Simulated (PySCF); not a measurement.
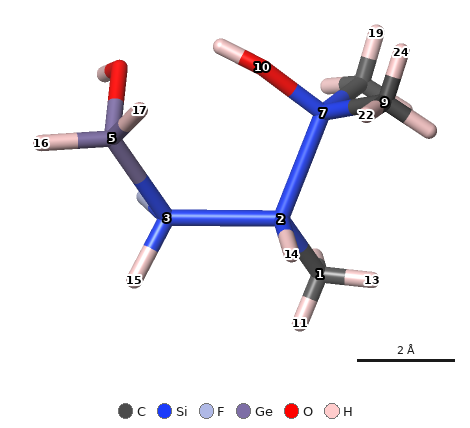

**Figure 1.** The structure (stick view, seen at a tilt; atoms are numbered from 1 in the order of the input). Sticks mark near contacts.

**NMR shielding calculation, with input and output: C₃H₁₅FGeO₂Si₃**

- system: C₃H₁₅FGeO₂Si₃
- method: GIAO revPBE/6-31G* NMR shielding, non-relativistic, gas phase (PySCF 2.14.0)

The geometry comes from this level: GFN1-xTB. Figures and captions count atoms from 1; the log counts them from 0 in places.

Output:
```
final grid: 197040 points
cycle   1  E = -3317.9849428377  dE =  1.126e-01  |g| = 1.498e+00  |ddm| = 4.454e+00
cycle   2  E = -3314.3447835653  dE =  3.640e+00  |g| = 3.993e+00  |ddm| = 8.225e+00
cycle   3  E = -3318.2579422356  dE = -3.913e+00  |g| = 7.674e-01  |ddm| = 7.685e+00
cycle   4  E = -3318.4061246121  dE = -1.482e-01  |g| = 2.616e-01  |ddm| = 1.138e+00
cycle   5  E = -3318.4165580429  dE = -1.043e-02  |g| = 1.133e-01  |ddm| = 3.341e-01
cycle   6  E = -3318.4198191082  dE = -3.261e-03  |g| = 4.075e-02  |ddm| = 1.739e-01
cycle   7  E = -3318.4201716441  dE = -3.525e-04  |g| = 9.772e-03  |ddm| = 4.528e-02
cycle   8  E = -3318.4201929130  dE = -2.127e-05  |g| = 4.230e-03  |ddm| = 1.654e-02
cycle   9  E = -3318.4201972756  dE = -4.363e-06  |g| = 1.255e-03  |ddm| = 5.301e-03
cycle  10  E = -3318.4201975081  dE = -2.326e-07  |g| = 5.970e-04  |ddm| = 1.993e-03
cycle  11  E = -3318.4201975882  dE = -8.005e-08  |g| = 1.495e-04  |ddm| = 8.783e-04
cycle  12  E = -3318.4201975930  dE = -4.857e-09  |g| = 3.332e-05  |ddm| = 2.145e-04
cycle  13  E = -3318.4201975932  dE = -1.519e-10  |g| = 2.676e-05  |ddm| = 8.470e-05
converged SCF energy = -3318.4201975932

GIAO shielding tensors (ppm)
atom      isotropic    diamagn.    paramagn.     s11        s22        s33       span
  0 C      196.662     248.347     -51.684    192.936    197.671    199.380      6.445
  1 Si     455.761     884.838    -429.077    428.633    462.387    476.263     47.630
  2 Si     356.149     879.773    -523.624    267.291    340.552    460.604    193.313
  3 F      425.820     470.647     -44.827    363.777    447.438    466.245    102.468
  4 Ge    1527.638    2760.854   -1233.216   1418.908   1434.095   1729.909    311.001
  5 O      336.205     385.823     -49.618    281.432    333.792    393.392    111.960
  6 Si     400.529     880.415    -479.886    367.946    395.815    437.826     69.879
  7 C      183.377     251.394     -68.017    171.924    182.933    195.274     23.350
  8 C      182.778     249.683     -66.905    170.825    181.435    196.073     25.249
  9 O      294.474     395.166    -100.692    266.567    300.281    316.574     50.008
 10 H       31.781      29.576       2.205     26.773     29.252     39.319     12.546
 11 H       31.852      31.611       0.241     27.742     30.155     37.658      9.916
 12 H       32.011      30.552       1.459     27.196     29.869     38.968     11.772
 13 H       28.399      33.375      -4.977     25.739     27.079     32.378      6.640
 14 H       25.688      28.494      -2.806     22.927     23.878     30.259      7.332
 15 H       26.494      27.602      -1.109     19.020     21.710     38.751     19.731
 16 H       27.039      31.280      -4.241     20.853     23.496     36.768     15.915
 17 H       32.751      30.931       1.821     24.614     28.779     44.862     20.248
 18 H       31.626      30.227       1.399     28.106     29.137     37.634      9.528
 19 H       31.653      32.813      -1.160     27.708     30.658     36.593      8.885
 20 H       32.120      31.302       0.818     28.750     29.902     37.709      8.960
 21 H       31.644      31.032       0.612     27.596     30.251     37.085      9.489
 22 H       32.150      30.394       1.756     28.567     29.991     37.893      9.326
 23 H       31.597      29.401       2.196     27.989     29.226     37.577      9.588
 24 H       28.215      31.517      -3.301     19.438     24.113     41.095     21.657
```

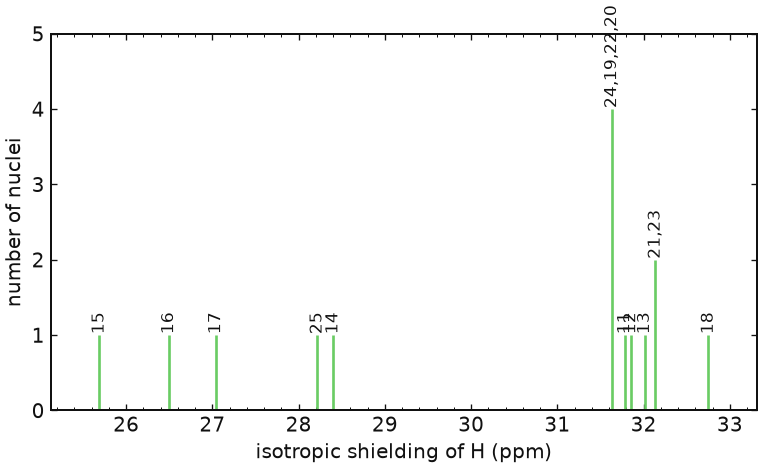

**Figure 2.** Isotropic shieldings of the hydrogen nuclei in this fixed geometry, labelled by atom number; shielding grows to the right, so chemical shift grows to the left. The least shielded is H15 (25.7 ppm), the most shielded H18 (32.8 ppm).

This output came from the following input.

Input file:
```
{"job": {"xc": "revPBE", "basis": "6-31G*", "scf": {"aux": "def2-universal-jkfit"}, "kind": "nmr", "pop": false}, "charge": 0, "multiplicity": 1}
C     -1.622795     1.977737    -1.555305
Si    -0.560858     1.304787    -0.099101
Si     1.747811     1.726286    -0.453414
F      2.270744     1.106129    -1.840669
Ge     3.240315     0.655764     1.062046
O      3.380713    -1.002360     0.290537
Si    -0.935275    -0.947410     0.527421
C     -1.620199    -2.034403    -0.911656
C     -2.131173    -1.146080     2.023464
O      0.500626    -1.513715     0.990324
H     -1.433350     3.034452    -1.780785
H     -1.459652     1.435264    -2.494538
H     -2.698205     1.901402    -1.350098
H     -0.914395     2.224970     1.006551
H      2.137364     3.137808    -0.632037
H      4.661170     1.112059     1.251675
H      2.825708     0.234231     2.436615
H      3.633541    -1.001240    -0.633118
H     -1.695094    -3.089335    -0.622179
H     -0.977556    -2.010691    -1.799188
H     -2.617962    -1.739963    -1.251359
H     -1.789454    -0.603101     2.911898
H     -3.145173    -0.787851     1.819468
H     -2.232709    -2.194067     2.329200
H      1.424921    -1.756526     0.991773
```

The first line tells a small driver script what to run in PySCF; the rest is the geometry in Å.

Launched with:
```bash
OMP_NUM_THREADS=1 python <driver script> task.json out
```

Key numbers:

| quantity | value |
| --- | --- |
| outcome | converged |
| total energy | −3318.420198 hartree |
| HOMO | −5.79 eV |
| LUMO | −1.57 eV |
| dipole moment | 1.33 D |
| isotropic shielding, C | 182.8 to 196.7 ppm |
| isotropic shielding, Si | 356.1 to 455.8 ppm |
| isotropic shielding, F | 425.8 ppm |
| isotropic shielding, Ge | 1527.6 ppm |
| isotropic shielding, O | 294.5 to 336.2 ppm |
| hardware | 1 CPU thread, shared host |
| wall time | 78 s |
| peak memory | 1.1 GiB |

Spin–orbit coupling is left out, which matters for the heavy atoms.

Hardware used: one thread of Intel Xeon Platinum 8581C. The machine was shared with other jobs.
